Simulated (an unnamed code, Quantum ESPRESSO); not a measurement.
# Evanescent states of SrZrO3, cubic perovskite type, lattice constant set to 4.117 Å, part 3 of 4

Wanted: the complex band structure of SrZrO3, cubic perovskite type, lattice constant set to 4.117 Å, as for a tunnel barrier.

Quantum ESPRESSO 7.5; plane-wave DFT, LDA, GBRV ultrasoft pseudopotentials; cross-check by the unnamed code with PAW datasets.

So far. Step 2 (SCF with pw.x): The run needed 10 iterations to bring the estimated error under 1e-09 Ry.

The structure was built from a prototype and need not be the compound's stable phase.

**3. Complex band structure (continued)**

Level of this step: complex band structure by pwcond; plane-wave DFT, LDA, GBRV ultrasoft pseudopotentials (Quantum ESPRESSO).

K across = (1/4, 0) in the cell's reciprocal vectors; values within 0.0025 1/Å of each other count once, columns are sorted by size at each energy, a dash where no further value was kept. Table of Im kz of the slowest decaying states by energy, zero at the highest filled level of the SCF mesh:

```
energy (eV)  decay 1 (Å⁻¹)  decay 2 (Å⁻¹)  decay 3 (Å⁻¹)
      -2.04          0.514          0.588           1.02
      -1.70          0.071          0.373          0.501
      -1.19          0.311          0.347          0.604
      -0.85          0.459          0.486          0.532
      -0.34          0.033          0.355          0.579
       0.00          0.148          0.284          0.428
       0.34          0.199          0.331          0.463
       0.85          0.247          0.354          0.487
       1.19           0.27          0.354          0.492
       1.70          0.295          0.339          0.489
       2.04          0.308          0.319          0.481
       2.55          0.273          0.321          0.459
       2.89          0.226          0.327          0.437
       3.23          0.156          0.331           0.41
       3.74          0.334          0.352          0.558
       4.08          0.295          0.333          0.507
       4.59           0.18          0.326          0.415
       4.93          0.157          0.212          0.312
```

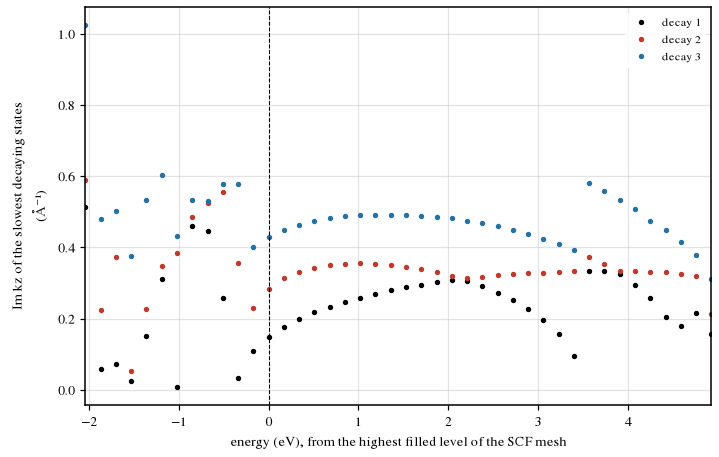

Im kz of the slowest decaying states, plotted against energy.

**4. Complex band structure, with ewind = 6.0 and epsproj = 1e-07**

A sensitivity test on the input.

Input file cbs.w.in:

```
&inputcond
  outdir = './out'
  prefixl = 'scf'
  band_file = 'cbs.w'
  ikind = 0
  ewind = 6.0
  epsproj = 1e-07
  nz1 = 7
  energy0 = 4.93
  denergy = -0.17
/
4
  0.00000000 0.00000000 1.00000000
  0.50000000 0.00000000 1.00000000
  0.50000000 0.50000000 1.00000000
  0.25000000 0.00000000 1.00000000
42
```

Launch:

```
$ OMP_NUM_THREADS=1 mpirun -n 2 pwcond.x -in cbs.w.in > cbs.w.out
```

Log:

```text
[banner, memory and clock lines left out]
Program PWCOND v.7.5 starts
[citation notice left out]

[...]
./out/scf.save/

[...]
negative rho (up, down):  1.322E-01 0.000E+00
     Reading collected, re-writing distributed wavefunctions

===== INPUT FILE containing the left lead =====

     GEOMETRY:

     lattice parameter (alat)  =       7.7800  a.u.
     the volume                =     470.9114 (a.u.)^3
     the cross section         =      60.5284 (a.u.)^2
     l of the unit cell        =       1.0000 (alat)
     number of atoms/cell      =            5
     number of atomic types    =            3

     crystal axes: (cart. coord. in units of alat)
               a(1) = (  1.0000  0.0000  0.0000 )
               a(2) = (  0.0000  1.0000  0.0000 )
               a(3) = (  0.0000  0.0000  1.0000 )

   Cartesian axes

     site n.     atom                  positions (alat units)
          1        Sr     tau(  1)=(  0.0000  0.0000  1.0000  )
          2        O      tau(  2)=(  0.5000  0.5000  1.0000  )
          3        Zr     tau(  3)=(  0.5000  0.5000  0.5000  )
          4        O      tau(  4)=(  0.5000  0.0000  0.5000  )
          5        O      tau(  5)=(  0.0000  0.5000  0.5000  )

     nr1s                      =           32
     nr2s                      =           32
     nr3s                      =           32
     nr1sx                     =           32
     nr2sx                     =           32
     nr3sx                     =           32
     nr1                       =           36
     nr2                       =           36
     nr3                       =           36
     nr1x                      =           36
     nr2x                      =           36
     nr3x                      =           36

 _______________________________
  Radii of nonlocal spheres:

     type       ibeta     ang. mom.          radius (alat units)
       Sr         1         0                    0.2188
       Sr         2         0                    0.2188
       Sr         3         1                    0.2188
       Sr         4         1                    0.2188
       Sr         5         2                    0.2188
       Sr         6         2                    0.2188
       O          1         0                    0.1610
       O          2         0                    0.1610
       O          3         1                    0.1610
       O          4         1                    0.1610
       O          5         2                    0.1610
       Zr         1         0                    0.2868
       Zr         2         0                    0.2868
       Zr         3         1                    0.2868
       Zr         4         1                    0.2868
       Zr         5         2                    0.2868
       Zr         6         2                    0.2868
----- General information -----

----- Complex band structure calculation -----

     nrx                       =           32
     nry                       =           32
     nz1                       =            7

     energy0               =         4.9E+00
     denergy               =        -1.7E-01
     nenergy               =         42
     ecut2d                =         4.0E+01
     ewind                 =         6.0E+00
     epsproj               =         1.0E-07

     number of k_|| points=    4
                       cryst. coord.
        k(    1) = (   0.0000000   0.0000000), wk =   0.2500000
        k(    2) = (   0.5000000   0.0000000), wk =   0.2500000
        k(    3) = (   0.5000000   0.5000000), wk =   0.2500000
        k(    4) = (   0.2500000   0.0000000), wk =   0.2500000
----- Information about left lead -----

     nocros                   =           31
     noins                    =           44
     norb                     =          106
     norbf                    =          106
     nrz                      =           32

      iorb      type   ibeta   ang. mom.   m       position (alat)
        1        1       1        0        1   taunew(   1)=(  0.0000  0.0000  0.0000)
        2        1       2        0        1   taunew(   2)=(  0.0000  0.0000  0.0000)
[...]
106        2       5        2        5   taunew( 106)=(  0.5000  0.5000  1.0000)
 ngper, shell number =          193          29
 ngper, n2d =          193         193
---  E-Ef =    4.9300000  k =    0.0000000   0.0000000
---  ie =          1  ik =          1
 Nchannels of the left tip =            5
 Right moving states:
   k1(2pi/a)   k2(2pi/a)   E-Ef (eV)
   0.0552551   0.0000000   4.9300000
   0.0594420   0.0000000   4.9300000
   0.1388055   0.0000000   4.9300000
   0.2962807  -0.0000000   4.9300000
   0.2962807  -0.0000000   4.9300000
 Left moving states:
   k1(2pi/a)   k2(2pi/a)   E-Ef (eV)
  -0.0552551   0.0000000   4.9300000
  -0.0594420   0.0000000   4.9300000
  -0.1388056   0.0000000   4.9300000
  -0.2962807  -0.0000000   4.9300000
  -0.2962807  -0.0000000   4.9300000

---  E-Ef =    4.7600000  k =    0.0000000   0.0000000
---  ie =          2  ik =          1
 Nchannels of the left tip =            3
 Right moving states:
   k1(2pi/a)   k2(2pi/a)   E-Ef (eV)
   0.1031406   0.0000000   4.7600000
   0.2750827  -0.0000000   4.7600000
   0.2750827  -0.0000000   4.7600000
 Left moving states:
   k1(2pi/a)   k2(2pi/a)   E-Ef (eV)
  -0.1031407   0.0000000   4.7600000
  -0.2750827  -0.0000000   4.7600000
  -0.2750827  -0.0000000   4.7600000
[... further energies and points left out ...]
---  E-Ef =   -1.8700000  k =    0.2500000   0.0000000
---  ie =         41  ik =          4
 Nchannels of the left tip =            2
 Right moving states:
   k1(2pi/a)   k2(2pi/a)   E-Ef (eV)
  -0.1345038   0.0000000  -1.8700000
  -0.2295044   0.0000000  -1.8700000
 Left moving states:
   k1(2pi/a)   k2(2pi/a)   E-Ef (eV)
   0.1345043   0.0000000  -1.8700000
   0.2295044   0.0000000  -1.8700000

---  E-Ef =   -2.0400000  k =    0.2500000   0.0000000
---  ie =         42  ik =          4
 Nchannels of the left tip =            4
 Right moving states:
   k1(2pi/a)   k2(2pi/a)   E-Ef (eV)
  -0.0444692   0.0000000  -2.0400000
  -0.1631989   0.0000000  -2.0400000
  -0.1793863   0.0000000  -2.0400000
  -0.3110547   0.0000000  -2.0400000
 Left moving states:
   k1(2pi/a)   k2(2pi/a)   E-Ef (eV)
   0.0444691   0.0000000  -2.0400000
   0.1631989   0.0000000  -2.0400000
   0.1793866   0.0000000  -2.0400000
   0.3110547   0.0000000  -2.0400000

[...]
```

Hardware: 2 MPI ranks of Intel Xeon Platinum 8488C (Sapphire Rapids), shared host.

Beside the run it was changed from:

```
                                       quantity  this run  unchanged run  difference
peak of the smallest κ at the zone centre (Å⁻¹)     0.287          0.287           0
       peak of the smallest κ at (1/2, 0) (Å⁻¹)     0.322          0.322           0
```

The physical values in this table stay within 0.05 %.

(Continued in part 4 of 4.)

[Logs are printed without paths, hosts, clocks, repeated set-up lines and the standing remarks that a program may print on its own settings, such as how far it seeks lower states.]

[Hosts, paths, dates, database ids (printed as entryN), source tags and the programs' standing remarks are cut or masked in the printed files.]

[Maps of the electrostatic potential energy from the unnamed code leave out the sawtooth potential of an applied field or a dipole correction, so their vacuum need not be flat; planar profiles and work functions include it.]
